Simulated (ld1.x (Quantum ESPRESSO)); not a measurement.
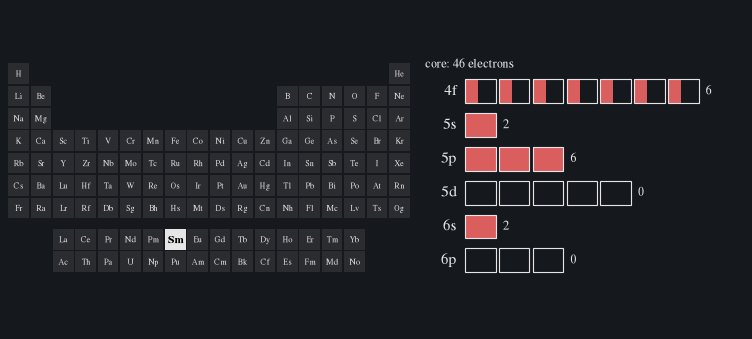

Left, the place of samarium in the periodic table; right, the valence shells of the reference configuration: a box for each of the 2l + 1 orbitals, shaded by the share of the shell that is filled, with the electron count at the right.

**Sm: pseudopotential generation (part 1 of 2)**

System: samarium (Sm, Z = 62), core [Kr] 4d10, reference valence 4f6 5s2 5p6 5d0 6s2 6p0, valence charge 16.
Method: PAW potential, LDA (PZ), fully relativistic, made with ld1.x (Quantum ESPRESSO) 7.5.

### Input file
```
 &input
   title='Sm', zed=62., rel=2, dft='PZ', iswitch=3,
   config='[Xe] 4f6 5d0 6s2 6p0', rel_dist='average',
   nld=7, rlderiv=3.10, eminld=-5.0, emaxld=5.0, deld=0.02
 /
 &inputp
   pseudotype=3, lpaw=.true., tm=.true., lloc=-2, rcloc=1.15,
   nlcc=.true., new_core_ps=.true., rcore=0.85,
   which_augfun='BESSEL', rmatch_augfun=0.80,
   file_pseudopw='Sm.UPF', file_wfcaegen='ae.wfc', file_wfcncgen='nc.wfc', file_beta='beta', file_chi='chi', file_wfcusgen='us.wfc'
 /
8
5S  1  0   2.00   0.00  1.85  2.15  0.0
6S  2  0   2.00   0.00  1.85  2.15  0.0
5P  2  1   6.00   0.00  2.70  2.85  0.0
6P  3  1   0.00   0.00  2.70  2.85  0.0
5D  3  2   0.00   0.00  2.10  2.50  0.0
5D  3  2   0.00   0.20  2.10  2.50  0.0
4F  4  3   6.00   0.00  0.75  1.00  0.0
4F  4  3   0.00   0.55  0.75  1.00  0.0
 &test
   configts(1)='4f6 5s2 5p6 5d0 6s2 6p0'
 /
```

### Input of the test run
```
 &input
   title='Sm', zed=62., rel=2, dft='PZ', iswitch=2,
   config='[Xe] 4f6 5d0 6s2 6p0', rel_dist='average'
 /
 &test
   file_pseudo='Sm.UPF', nconf=8,
   configts(1)='4f6 5s2 5p6 5d0 6s2 6p0',
   configts(2)='4f6 5s2 5p6 5d0 6s1 6p0',
   configts(3)='4f6 5s2 5p6 5d0 6s0 6p0',
   configts(4)='4f5 5s2 5p6 5d0 6s0 6p0',
   configts(5)='4f6 5s2 5p6 5d0 6s1.5 6p0',
   configts(6)='4f6 5s2 5p6 5d0 6s0 6p1',
   configts(7)='4f4 5s2 5p6 5d0 6s0 6p0',
   configts(8)='4f6 5s2 5p6 5d0.5 6s1.5 6p0'
 /
```

Run as:
```bash
ld1.x < Sm.in > Sm.out
```

### Output
```
     Program LD1 v.7.5
 classical turning point too close to mesh           4           3           3
 classical turning point too close to mesh           4           3          -4
     --------------------------- All-electron run ----------------------------

     Sm
     dirac relativistic calculation

     atomic number is 62.00
     dft =PZ   lsd =0 sic =0 latt =0  beta=0.20 tr2=1.0E-14
     Exchange-correlation= PZ
                           (   1   1   0   0   0   0   0)
     mesh =1259 r(mesh) =  99.27220 a.u. xmin = -7.00 dx = 0.01250
     1 Ry =  13.60569312 eV, c = 137.03599908

     n l j   nl                  e(Ry)          e(Ha)          e(eV)
     Spin orbit split results
     1 0 0.5 1S 1( 2.00)     -3424.2067     -1712.1033    -46588.7054
     2 0 0.5 2S 1( 2.00)      -559.3649      -279.6824     -7610.5471
     2 1 0.5 2P 1( 2.00)      -530.3934      -265.1967     -7216.3703
     2 1 1.5 2P 1( 4.00)      -486.1370      -243.0685     -6614.2310
     3 0 0.5 3S 1( 2.00)      -122.5151       -61.2575     -1666.9028
     3 1 0.5 3P 1( 2.00)      -110.0252       -55.0126     -1496.9692
     3 1 1.5 3P 1( 4.00)      -101.0681       -50.5340     -1375.1010
     4 0 0.5 4S 1( 2.00)       -24.3078       -12.1539      -330.7241
     4 1 0.5 4P 1( 2.00)       -19.5209        -9.7605      -265.5959
     4 1 1.5 4P 1( 4.00)       -17.5425        -8.7712      -238.6777
     3 2 1.5 3D 1( 4.00)       -79.3351       -39.6675     -1079.4084
     3 2 2.5 3D 1( 6.00)       -77.3877       -38.6938     -1052.9129
     5 0 0.5 5S 1( 2.00)        -3.1840        -1.5920       -43.3203
     5 1 0.5 5P 1( 2.00)        -1.8983        -0.9491       -25.8271
     5 1 1.5 5P 1( 4.00)        -1.6356        -0.8178       -22.2529
     4 2 1.5 4D 1( 4.00)        -9.6535        -4.8267      -131.3425
     4 2 2.5 4D 1( 6.00)        -9.3002        -4.6501      -126.5351
     4 3 2.5 4F 1( 2.57)        -0.2182        -0.1091        -2.9687
     4 3 3.5 4F 1( 3.43)        -0.1783        -0.0892        -2.4262
     5 2 1.5 5D 1( 0.00)        -0.1432        -0.0716        -1.9487
     5 2 2.5 5D 1( 0.00)        -0.1299        -0.0649        -1.7669
     6 0 0.5 6S 1( 2.00)        -0.2739        -0.1369        -3.7261
     6 1 0.5 6P 1( 0.00)        -0.1029        -0.0515        -1.4000
     6 1 1.5 6P 1( 0.00)        -0.0882        -0.0441        -1.1994
     Averaged results
     1 0     1S 1( 2.00)     -3424.2067     -1712.1033    -46588.7054
     2 0     2S 1( 2.00)      -559.3649      -279.6824     -7610.5471
     2 1     2P 1( 6.00)      -500.8892      -250.4446     -6814.9441
     3 0     3S 1( 2.00)      -122.5151       -61.2575     -1666.9028
     3 1     3P 1( 6.00)      -104.0538       -52.0269     -1415.7237
     4 0     4S 1( 2.00)       -24.3078       -12.1539      -330.7241
     4 1     4P 1( 6.00)       -18.2020        -9.1010      -247.6504
     3 2     3D 1(10.00)       -78.1666       -39.0833     -1063.5111
     5 0     5S 1( 2.00)        -3.1840        -1.5920       -43.3203
     5 1     5P 1( 6.00)        -1.7231        -0.8616       -23.4443
     4 2     4D 1(10.00)        -9.4415        -4.7207      -128.4581
     4 3     4F 1( 6.00)        -0.1954        -0.0977        -2.6587
     5 2     5D 1( 0.00)        -0.1352        -0.0676        -1.8396
     6 0     6S 1( 2.00)        -0.2739        -0.1369        -3.7261
     6 1     6P 1( 0.00)        -0.0931        -0.0465        -1.2663

     final scf error:  2.2E-15 reached in  36 iterations

     Etot =  -20854.563203 Ry,  -10427.281601 Ha, -283740.787151 eV

     Ekin =   22609.620726 Ry,   11304.810363 Ha,  307619.561222 eV
     Encl =  -51116.193141 Ry,  -25558.096571 Ha, -695471.237498 eV
     Eh   =    8110.156434 Ry,    4055.078217 Ha,  110344.299623 eV
     Exc  =    -458.147221 Ry,    -229.073611 Ha,   -6233.410497 eV

     normalization and overlap integrals

     s(1S/1S) =  1.000000  <r> =   0.0228  <r2> =    0.0007  r(max) =   0.0146
     s(2S/2S) =  1.000000  <r> =   0.0966  <r2> =    0.0111  r(max) =   0.0819
     s(2P/2P) =  1.000000  <r> =   0.0808  <r2> =    0.0081  r(max) =   0.0630
     s(2P/2P) =  1.000000  <r> =   0.0874  <r2> =    0.0093  r(max) =   0.0679
     s(3S/3S) =  1.000000  <r> =   0.2548  <r2> =    0.0743  r(max) =   0.2341
     s(3P/3P) =  1.000000  <r> =   0.2444  <r2> =    0.0695  r(max) =   0.2199
     s(3P/3P) =  1.000000  <r> =   0.2572  <r2> =    0.0767  r(max) =   0.2341
     s(4S/4S) =  1.000000  <r> =   0.5794  <r2> =    0.3793  r(max) =   0.5408
     s(4P/4P) =  1.000000  <r> =   0.5933  <r2> =    0.4010  r(max) =   0.5476
     s(4P/4P) =  1.000000  <r> =   0.6227  <r2> =    0.4413  r(max) =   0.5686
     s(3D/3D) =  1.000000  <r> =   0.2287  <r2> =    0.0616  r(max) =   0.1869
     s(3D/3D) =  1.000000  <r> =   0.2327  <r2> =    0.0637  r(max) =   0.1893
     s(5S/5S) =  1.000000  <r> =   1.4094  <r2> =    2.2384  r(max) =   1.2654
     s(5P/5P) =  1.000000  <r> =   1.5953  <r2> =    2.8984  r(max) =   1.3811
     s(5P/5P) =  1.000000  <r> =   1.6955  <r2> =    3.2780  r(max) =   1.4519
     s(4D/4D) =  1.000000  <r> =   0.6650  <r2> =    0.5138  r(max) =   0.5830
     s(4D/4D) =  1.000000  <r> =   0.6755  <r2> =    0.5300  r(max) =   0.5903
     s(4F/4F) =  1.000000  <r> =   1.0064  <r2> =    1.4252  r(max) =   0.6129
     s(4F/4F) =  1.000000  <r> =   1.0291  <r2> =    1.5098  r(max) =   0.6129
     s(5D/5D) =  1.000000  <r> =   3.2201  <r2> =   12.9826  r(max) =   2.1660
     s(5D/5D) =  1.000000  <r> =   3.3430  <r2> =   14.0192  r(max) =   2.2208
     s(6S/6S) =  1.000000  <r> =   4.2608  <r2> =   20.6408  r(max) =   3.6160
     s(6P/6P) =  1.000000  <r> =   5.7144  <r2> =   37.5140  r(max) =   4.7606
     s(6P/6P) =  1.000000  <r> =   6.0609  <r2> =   42.1816  r(max) =   5.0676

     ------------------------ End of All-electron run ------------------------

     --------------------- Generating PAW atomic setup --------------------

      Generating local potential from pseudized AE potential:
      Matching radius rcloc =   1.1500
      Enforcing V''(0)=0 (lloc=-2)

      Local pseudo, rcloc= 1.159 Estimated cut-off energy=    23.47 Ry

      Computing core charge for nlcc:

       r > 0.86 : true rho core
      Core charge pseudized with two Bessel functions
      Integrated core pseudo-charge :  26.19

     Fully relativistic calculation: |psi|^2

     Wfc 5S LC norm =  0.99975736 SC norm =  0.00024260 missing  0.00000004
     Speed at rcutus      0.504 a.u.,  v/c =  0.003680,  (v/c)^2 = -0.00001354

     Wfc 6S LC norm =  0.99997425 SC norm =  0.00002404 missing  0.00000172
     Speed at rcutus      0.329 a.u.,  v/c =  0.002402,  (v/c)^2 =  0.00000577

     Wfc 5P LC norm =  0.99981068 SC norm =  0.00018925 missing  0.00000007
     Speed at rcutus      0.260 a.u.,  v/c =  0.001897,  (v/c)^2 = -0.00000360

     Wfc 5P LC norm =  0.99983162 SC norm =  0.00016803 missing  0.00000034
     Speed at rcutus      0.259 a.u.,  v/c =  0.001887,  (v/c)^2 = -0.00000356

     Wfc 6P LC norm =  0.99998640 SC norm =  0.00001305 missing  0.00000055
     Speed at rcutus      0.253 a.u.,  v/c =  0.001849,  (v/c)^2 =  0.00000342

     Wfc 6P LC norm =  0.99998780 SC norm =  0.00001012 missing  0.00000208
     Speed at rcutus      0.207 a.u.,  v/c =  0.001509,  (v/c)^2 =  0.00000228

     Wfc 5D LC norm =  0.99994972 SC norm =  0.00005016 missing  0.00000013
     Speed at rcutus      0.609 a.u.,  v/c =  0.004443,  (v/c)^2 =  0.00001974

     Wfc 5D LC norm =  0.99995331 SC norm =  0.00004265 missing  0.00000403
     Speed at rcutus      0.603 a.u.,  v/c =  0.004403,  (v/c)^2 =  0.00001939

     Wfc 4F LC norm =  0.99956207 SC norm =  0.00043793 missing  0.00000000
     Speed at rcutus      2.846 a.u.,  v/c =  0.020766,  (v/c)^2 =  0.00043121

     Wfc 4F LC norm =  0.99957218 SC norm =  0.00042753 missing  0.00000030
     Speed at rcutus      2.849 a.u.,  v/c =  0.020790,  (v/c)^2 =  0.00043223
      Wfc-us  5S rcutus= 2.166  Estimated cut-off energy=    11.60 Ry
      Wfc-us  6S rcutus= 2.166  Estimated cut-off energy=    23.09 Ry
      Wfc-us  5P rcutus= 2.852  Estimated cut-off energy=    10.72 Ry
      Wfc-us  5P rcutus= 2.852  Estimated cut-off energy=    10.59 Ry
      Wfc-us  6P rcutus= 2.852  Estimated cut-off energy=    20.10 Ry
      Wfc-us  6P rcutus= 2.852  Estimated cut-off energy=    19.78 Ry
      Wfc-us  5D rcutus= 2.516  Estimated cut-off energy=    17.72 Ry
      Wfc-us  5D rcutus= 2.516  Estimated cut-off energy=    17.67 Ry
      Wfc-us  5D rcutus= 2.516  Estimated cut-off energy=    18.62 Ry
      Wfc-us  5D rcutus= 2.516  Estimated cut-off energy=    18.49 Ry
      Wfc-us  4F rcutus= 0.998  Estimated cut-off energy=   156.63 Ry
      Wfc-us  4F rcutus= 0.998  Estimated cut-off energy=   156.53 Ry
      Wfc-us  4F rcutus= 0.998  Estimated cut-off energy=   160.38 Ry
      Wfc-us  4F rcutus= 0.998  Estimated cut-off energy=   159.99 Ry

     Required augmentation: BESSEL   radius:    0.800000
     Suggested rho cutoff for augmentation: 237.48 Ry

     Estimated PAW energy = -591.531940 Ryd

     The PAW screened D coefficients
    12.57084     5.24413     0.00000     0.00000     0.00000     0.00000
     0.00000     0.00000     0.00000     0.00000     0.00000     0.00000
     0.00000     0.00000
     5.24413     2.15179     0.00000     0.00000     0.00000     0.00000
     0.00000     0.00000     0.00000     0.00000     0.00000     0.00000
     0.00000     0.00000
     0.00000     0.00000     0.16571     0.00000     1.49141     0.00000
     0.00000     0.00000     0.00000     0.00000     0.00000     0.00000
     0.00000     0.00000
     0.00000     0.00000     0.00000     0.66933     0.00000     1.28092
     0.00000     0.00000     0.00000     0.00000     0.00000     0.00000
     0.00000     0.00000
     0.00000     0.00000     1.49141     0.00000     1.32826     0.00000
     0.00000     0.00000     0.00000     0.00000     0.00000     0.00000
     0.00000     0.00000
     0.00000     0.00000     0.00000     1.28092     0.00000     0.91246
     0.00000     0.00000     0.00000     0.00000     0.00000     0.00000
     0.00000     0.00000
     0.00000     0.00000     0.00000     0.00000     0.00000     0.00000
     0.23744     0.00000     0.20672     0.00000     0.00000     0.00000
     0.00000     0.00000
     0.00000     0.00000     0.00000     0.00000     0.00000     0.00000
     0.00000     0.23039     0.00000     0.20631     0.00000     0.00000
     0.00000     0.00000
     0.00000     0.00000     0.00000     0.00000     0.00000     0.00000
     0.20672     0.00000     0.18127     0.00000     0.00000     0.00000
     0.00000     0.00000
     0.00000     0.00000     0.00000     0.00000     0.00000     0.00000
     0.00000     0.20631     0.00000     0.18591     0.00000     0.00000
     0.00000     0.00000
     0.00000     0.00000     0.00000     0.00000     0.00000     0.00000
     0.00000     0.00000     0.00000     0.00000    -5.60343     0.00000
    -3.54562     0.00000
     0.00000     0.00000     0.00000     0.00000     0.00000     0.00000
     0.00000     0.00000     0.00000     0.00000     0.00000    -5.48961
     0.00000    -3.50793
     0.00000     0.00000     0.00000     0.00000     0.00000     0.00000
     0.00000     0.00000     0.00000     0.00000    -3.54562     0.00000
    -2.23950     0.00000
     0.00000     0.00000     0.00000     0.00000     0.00000     0.00000
     0.00000     0.00000     0.00000     0.00000     0.00000    -3.50793
     0.00000    -2.23808

     The PAW descreened D coefficients (US)
    -2.98560    -1.78933     0.00000     0.00000     0.00000     0.00000
     0.00000     0.00000     0.00000     0.00000     0.00000     0.00000
     0.00000     0.00000
    -1.78933    -0.95433     0.00000     0.00000     0.00000     0.00000
     0.00000     0.00000     0.00000     0.00000     0.00000     0.00000
     0.00000     0.00000
     0.00000     0.00000     9.69533     0.00000    -3.42180     0.00000
     0.00000     0.00000     0.00000     0.00000     0.00000     0.00000
     0.00000     0.00000
     0.00000     0.00000     0.00000     7.24919     0.00000    -2.67690
     0.00000     0.00000     0.00000     0.00000     0.00000     0.00000
     0.00000     0.00000
     0.00000     0.00000    -3.42180     0.00000    -4.48300     0.00000
     0.00000     0.00000     0.00000     0.00000     0.00000     0.00000
     0.00000     0.00000
     0.00000     0.00000     0.00000    -2.67690     0.00000    -2.97029
     0.00000     0.00000     0.00000     0.00000     0.00000     0.00000
     0.00000     0.00000
     0.00000     0.00000     0.00000     0.00000     0.00000     0.00000
     0.29659     0.00000     0.32215     0.00000     0.00000     0.00000
     0.00000     0.00000
     0.00000     0.00000     0.00000     0.00000     0.00000     0.00000
     0.00000     0.17821     0.00000     0.21779     0.00000     0.00000
     0.00000     0.00000
     0.00000     0.00000     0.00000     0.00000     0.00000     0.00000
     0.32215     0.00000     0.33403     0.00000     0.00000     0.00000
     0.00000     0.00000
     0.00000     0.00000     0.00000     0.00000     0.00000     0.00000
     0.00000     0.21779     0.00000     0.24554     0.00000     0.00000
     0.00000     0.00000
     0.00000     0.00000     0.00000     0.00000     0.00000     0.00000
     0.00000     0.00000     0.00000     0.00000     0.37152     0.00000
     0.40503     0.00000
     0.00000     0.00000     0.00000     0.00000     0.00000     0.00000
     0.00000     0.00000     0.00000     0.00000     0.00000     0.30369
     0.00000     0.34977
     0.00000     0.00000     0.00000     0.00000     0.00000     0.00000
     0.00000     0.00000     0.00000     0.00000     0.40503     0.00000
     0.38902     0.00000
     0.00000     0.00000     0.00000     0.00000     0.00000     0.00000
     0.00000     0.00000     0.00000     0.00000     0.00000     0.34977
     0.00000     0.34336

     ------------------- End of pseudopotential generation -------------------

 classical turning point too close to mesh           4           3           3
 classical turning point too close to mesh           4           3          -4
```

(Continued in part 2.) Outcome of the run: generated.

Cost: the run behind this took 3.4 s of wall time on one thread (processor not recorded).
